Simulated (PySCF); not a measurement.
# OH (SMILES [OH]): ROCCSD(T)/6-31G

Aim: the energy change on altering one bond length of OH at ROCCSD(T)/6-31G, from 2 runs. The job is set up through a Python script.

Program for the calculation: PySCF 2.14.0.

9 further runs of the same task are left out: 9 set aside as unsound or not needed.

### 1 The structure to begin with

OH has 2 atoms, charge 0, and is taken as a doublet. As SMILES, `[OH]`. Geometry: relaxed at GFN2-xTB.

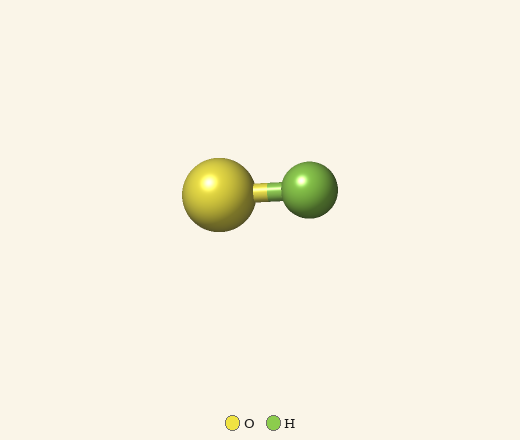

Viewed from a chosen angle; oxygen yellow, hydrogen green.

### 2 The energy at ROCCSD(T)/6-31G

Input file input.py:

```python
from pyscf import gto, scf, cc

mol = gto.M(
    atom='O 0.411770 -0.131830 0.212430; H -0.411770 0.131830 -0.212430',
    spin=1,
    verbose=3,
    max_memory=1860,
    basis='6-31g',
    charge=0,
)

mf = scf.ROHF(mol)
mf.conv_tol = 1e-10
mf.kernel()
if not mf.converged:
    mf = mf.newton().run(mf.mo_coeff, mf.mo_occ)

mycc = cc.CCSD(mf, frozen=1)
mycc.kernel()
e_t = mycc.ccsd_t()
etot = mycc.e_tot + e_t
print('E = %.10f Eh' % etot)
```

Command:

```bash
$ OMP_NUM_THREADS=1 python input.py
```

What it wrote:

```text
converged SCF energy = -75.361853444381

WARN: RCCSD method does not support ROHF method. ROHF object is converted to UHF object and UCCSD method is called.

E(UCCSD) = -75.46079623697719  E_corr = -0.09894279259622495
UCCSD(T) correction = -0.000541197578580423
E = -75.4613374346 Eh
```

Wall time 0.7 s (1 thread of Intel Xeon Platinum 8375C at 2.90GHz (Ice Lake), shared host); peak memory 0.12 GiB.

### 3 The distorted shape

Input file calc.py:

```python
from pyscf import gto, scf, cc

molecule = gto.M(
    atom=[
    ('O', (1.894170, -0.606427, 0.977193)),
    ('H', (-0.411770, 0.131830, -0.212430)),
],
    basis='6-31g',
    verbose=4,
    spin=1,
    max_memory=1860,
    charge=0,
)

mf = scf.ROHF(molecule)
mf.conv_tol = 1e-10
mf.kernel()
if not mf.converged:
    mf = mf.newton().run(mf.mo_coeff, mf.mo_occ)

mycc = cc.CCSD(mf, frozen=1)
mycc.kernel()
e_t = mycc.ccsd_t()
e_final = mycc.e_tot + e_t
print(f'total energy: {e_final:.8f} hartree')
```

Command:

```bash
$ OMP_NUM_THREADS=1 python calc.py
```

What it wrote:

```text
PySCF version 2.14.0

[INPUT] num. atoms = 2
[INPUT] num. electrons = 9
[INPUT] charge = 0
[INPUT] spin (= nelec alpha-beta = 2S) = 1
[INPUT] symmetry False subgroup None
[INPUT] Mole.unit = angstrom
[INPUT] Symbol           X                Y                Z      unit          X                Y                Z       unit  Magmom
[INPUT]  1 O      1.894170000000  -0.606427000000   0.977193000000 AA    3.579462533367  -1.145980944542   1.846627140842 Bohr   0.0
[INPUT]  2 H     -0.411770000000   0.131830000000  -0.212430000000 AA   -0.778132526312   0.249122595001  -0.401434520641 Bohr   0.0

nuclear repulsion = 1.56926923220922
number of shells = 7
number of NR pGTOs = 26
number of NR cGTOs = 11
basis = 6-31g
ecp = {}

******** <class 'pyscf.scf.rohf.ROHF'> ********
method = ROHF
initial guess = minao
damping factor = 0
level_shift factor = 0
DIIS = <class 'pyscf.scf.diis.CDIIS'>
diis_start_cycle = 1
diis_space = 8
diis_damp = 0
SCF conv_tol = 1e-10
SCF conv_tol_grad = None
SCF max_cycles = 50
direct_scf = True
direct_scf_tol = 1e-13
num. doubly occ = 4  num. singly occ = 1
Set gradient conv threshold to 1e-05
init E= -74.572481452013
  HOMO = -0.388905449958704  LUMO = -0.171697001014949  gap/eV = 5.91054
cycle= 1 E= -74.9048857602294  delta_E= -0.332  |g|= 0.432  |ddm|= 0.795

WARN: HOMO 0.136847875926367 >= LUMO -0.134487334159814

cycle= 2 E= -74.5987608802122  delta_E= 0.306  |g|= 1.09  |ddm|= 1.19

WARN: HOMO -0.112768517198974 >= LUMO -0.189685953441779

cycle= 3 E= -75.0512709595585  delta_E= -0.453  |g|= 0.231  |ddm|= 0.68
  HOMO = -0.157600683671275  LUMO = -0.12768666324288  gap/eV = 0.81400
cycle= 4 E= -75.0577781113105  delta_E= -0.00651  |g|= 0.168  |ddm|= 0.0667
  HOMO = -0.191784661810298  LUMO = -0.12478146537478  gap/eV = 1.82325
cycle= 5 E= -75.063682399891  delta_E= -0.0059  |g|= 0.0845  |ddm|= 0.0469
  HOMO = -0.222448042693132  LUMO = -0.121029102276206  gap/eV = 2.75975
cycle= 6 E= -75.0656809656208  delta_E= -0.002  |g|= 0.00638  |ddm|= 0.0438
  HOMO = -0.225151315407689  LUMO = -0.119397803868228  gap/eV = 2.87770
cycle= 7 E= -75.0656916574192  delta_E= -1.07e-05  |g|= 0.000385  |ddm|= 0.00331
  HOMO = -0.225250731548438  LUMO = -0.119521796775855  gap/eV = 2.87703
cycle= 8 E= -75.0656917037711  delta_E= -4.64e-08  |g|= 3.69e-05  |ddm|= 0.000231
  HOMO = -0.225267464628632  LUMO = -0.11951987060297  gap/eV = 2.87754
cycle= 9 E= -75.0656917041359  delta_E= -3.65e-10  |g|= 3.48e-06  |ddm|= 2.34e-05
  HOMO = -0.225266229841441  LUMO = -0.119519830669679  gap/eV = 2.87751
cycle= 10 E= -75.0656917041398  delta_E= -3.84e-12  |g|= 9.14e-07  |ddm|= 2.05e-06
  HOMO = -0.225265458856387  LUMO = -0.119519828657761  gap/eV = 2.87749
Extra cycle  E= -75.0656917041395  delta_E= 2.7e-13  |g|= 1.28e-06  |ddm|= 1.3e-06
converged SCF energy = -75.0656917041395

WARN: RCCSD method does not support ROHF method. ROHF object is converted to UHF object and UCCSD method is called.

******** <class 'pyscf.cc.uccsd.UCCSD'> ********
CC2 = 0
CCSD nocc = (np.int64(4), np.int64(3)), nmo = (10, 10)
frozen orbitals 1
max_cycle = 50
direct = 0
conv_tol = 1e-07
conv_tol_normt = 1e-06
diis_space = 6
diis_start_cycle = 0
diis_start_energy_diff = 1e+09
Init t2, MP2 energy = -0.193691385254583
Init E_corr(UCCSD) = -0.195083997488314
cycle = 1  E_corr(UCCSD) = -0.205339044720399  dE = -0.0102550472  norm(t1,t2) = 0.25505
cycle = 2  E_corr(UCCSD) = -0.244984086631939  dE = -0.0396450419  norm(t1,t2) = 0.196626
cycle = 3  E_corr(UCCSD) = -0.242101630238963  dE = 0.00288245639  norm(t1,t2) = 0.181306
cycle = 4  E_corr(UCCSD) = -0.255626365466531  dE = -0.0135247352  norm(t1,t2) = 0.0943312
cycle = 5  E_corr(UCCSD) = -0.26481785326225  dE = -0.0091914878  norm(t1,t2) = 0.078715
cycle = 6  E_corr(UCCSD) = -0.270418149647169  dE = -0.00560029638  norm(t1,t2) = 0.0471852
cycle = 7  E_corr(UCCSD) = -0.263798444488907  dE = 0.00661970516  norm(t1,t2) = 0.0267834
cycle = 8  E_corr(UCCSD) = -0.269973776883466  dE = -0.00617533239  norm(t1,t2) = 0.0243139
cycle = 9  E_corr(UCCSD) = -0.262536562485911  dE = 0.0074372144  norm(t1,t2) = 0.00895631
cycle = 10  E_corr(UCCSD) = -0.266565952239022  dE = -0.00402938975  norm(t1,t2) = 0.028342
cycle = 11  E_corr(UCCSD) = -0.269358952433707  dE = -0.00279300019  norm(t1,t2) = 0.0110847
cycle = 12  E_corr(UCCSD) = -0.268457553482079  dE = 0.000901398952  norm(t1,t2) = 0.00460015
cycle = 13  E_corr(UCCSD) = -0.269862437957501  dE = -0.00140488448  norm(t1,t2) = 0.00568489
cycle = 14  E_corr(UCCSD) = -0.269370665505166  dE = 0.000491772452  norm(t1,t2) = 0.00465091
cycle = 15  E_corr(UCCSD) = -0.269136154605162  dE = 0.0002345109  norm(t1,t2) = 0.00229426
cycle = 16  E_corr(UCCSD) = -0.269704453444865  dE = -0.00056829884  norm(t1,t2) = 0.00134211
cycle = 17  E_corr(UCCSD) = -0.269268308158466  dE = 0.000436145286  norm(t1,t2) = 0.00135003
cycle = 18  E_corr(UCCSD) = -0.269452584756159  dE = -0.000184276598  norm(t1,t2) = 0.000792244
cycle = 19  E_corr(UCCSD) = -0.269439105373448  dE = 1.34793827e-05  norm(t1,t2) = 9.75814e-05
cycle = 20  E_corr(UCCSD) = -0.269436955665575  dE = 2.14970787e-06  norm(t1,t2) = 1.88597e-05
cycle = 21  E_corr(UCCSD) = -0.269435896529663  dE = 1.05913591e-06  norm(t1,t2) = 6.10219e-06
cycle = 22  E_corr(UCCSD) = -0.269435953867186  dE = -5.73375231e-08  norm(t1,t2) = 2.9294e-06
cycle = 23  E_corr(UCCSD) = -0.269435926891488  dE = 2.69756982e-08  norm(t1,t2) = 1.22601e-06
cycle = 24  E_corr(UCCSD) = -0.269435996954138  dE = -7.006265e-08  norm(t1,t2) = 9.8676e-07
UCCSD converged
E(UCCSD) = -75.33512770109364  E_corr = -0.2694359969541378
UCCSD(T) correction = -0.00101499931092548
total energy: -75.33614270 hartree
```

Wall time 0.76 s (1 thread of Intel Xeon Platinum 8375C at 2.90GHz (Ice Lake), shared host); peak memory 0.12 GiB.

### 4 Outcome

Level: ROCCSD(T)/6-31G, 1 core orbital frozen.

| quantity | value |
| --- | --- |
| first shape: total energy | -75.46134 Eh |
| first shape: dipole moment (Hartree–Fock density) | 2.15 D |
| first shape: correlation energy (1 core orbital frozen) | -99.5 mEh |
| first shape: (T) correction | -0.54 mEh |
| first shape: ⟨S²⟩ of the reference determinant | 0.750 |
| first shape: T1 diagnostic | 0.010 |
| distorted shape: total energy | -75.33614 Eh |
| distorted shape: dipole moment (Hartree–Fock density) | 2.41 D |
| distorted shape: correlation energy (1 core orbital frozen) | -270.5 mEh |
| distorted shape: (T) correction | -1.01 mEh |
| distorted shape: ⟨S²⟩ of the reference determinant | 0.750 |
| distorted shape: T1 diagnostic | 0.301 |
| energy change with the O1–H2 bond stretched from 0.963 to 2.698 Å | 3.407 eV |

With the O1–H2 bond stretched from 0.963 to 2.698 Å the energy rises by 3.41 eV (79 kcal/mol). The first shape isn't relaxed at this level, so the change isn't measured from a minimum. The triples (first shape) make up 0.5 % of the correlation energy. The T1 diagnostic (distorted shape) of 0.301 is above the customary mark for such species, so a single reference may not serve. The triples (distorted shape) make up 0.4 % of the correlation energy.
